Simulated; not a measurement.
Input file:

```
crystal:
  periodic: [false, false, false]
  atoms:
    - { symbol: Ga, position_ang: [-0.075913, -0.388065, -0.118258] }
    - { symbol: Cl, position_ang: [-0.043378, -0.85001, 2.059857] }
    - { symbol: O, position_ang: [1.502338, -0.292733, -0.963215] }
    - { symbol: H, position_ang: [2.216428, -0.613864, -0.378505] }
    - { symbol: O, position_ang: [-1.611713, -0.37901, -1.023737] }
    - { symbol: H, position_ang: [-2.368514, -0.409567, -0.40637] }
    - { symbol: O, position_ang: [-0.047461, 2.319144, 1.110558] }
    - { symbol: H, position_ang: [0.90073, 2.507167, 0.966714] }
    - { symbol: H, position_ang: [-0.029418, 1.714038, 1.896756] }
basis:
  gaussian: { orbitals: def2-SVP }
hamiltonian:
  xc: pbe
  dispersion: d4
relax:
  f_tol: 0.03
  max_steps: 50
output:
  orbitals: {}
```

Command:

```sh
dft run input.yaml --threads 4 --pin off --max-ram 5120MiB --backend cpu --events-out ev --progress --plain --runs-dir out
```

The fields are those of the run's last geometry, not of the input's.

Theory: RKS PBE-D4/def2-SVP.

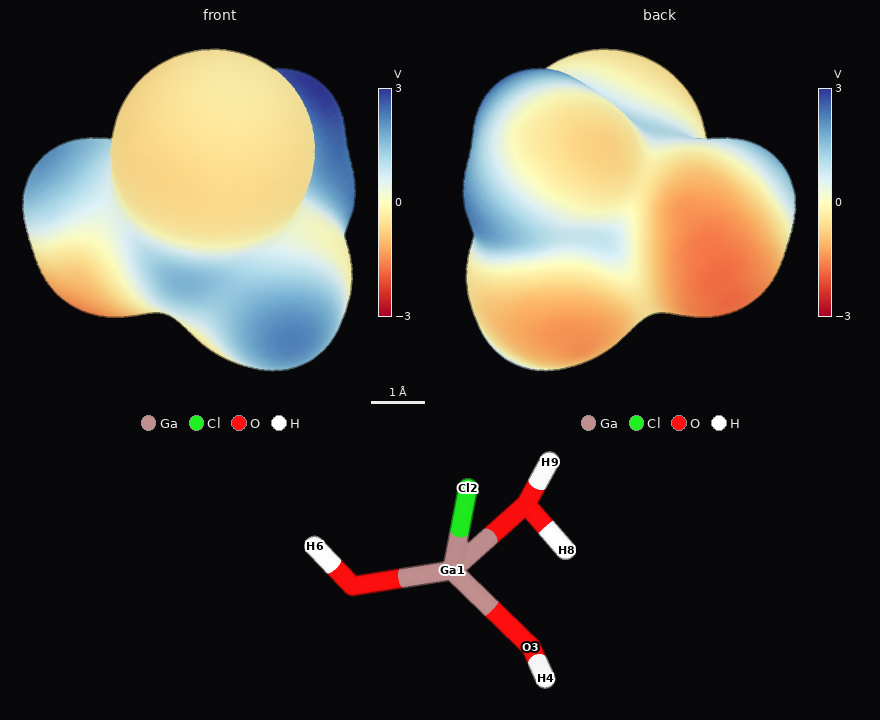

ClGaH4O3. The electrostatic potential painted on the density surface at 0.002 e/bohr³, seen from the front and from behind; red is negative and blue positive. The bare structure is drawn below in the same view.

Describe the electrostatic potential map.

The most negative region (about −1.8 V, or −42 kcal/mol for a unit charge) lies over O5, the most positive (about +2.9 V, or +67 kcal/mol for a unit charge) over H9. O5 is a likely acceptor of a hydrogen bond.

The PBE-D4/def2-SVP relaxation behind this (9 atoms in its input) needed 14 s of wall time on 4 threads of Arm Neoverse V2, with a peak memory of 0.17 GiB. The host was shared, so the time is rough. The program was a development build.
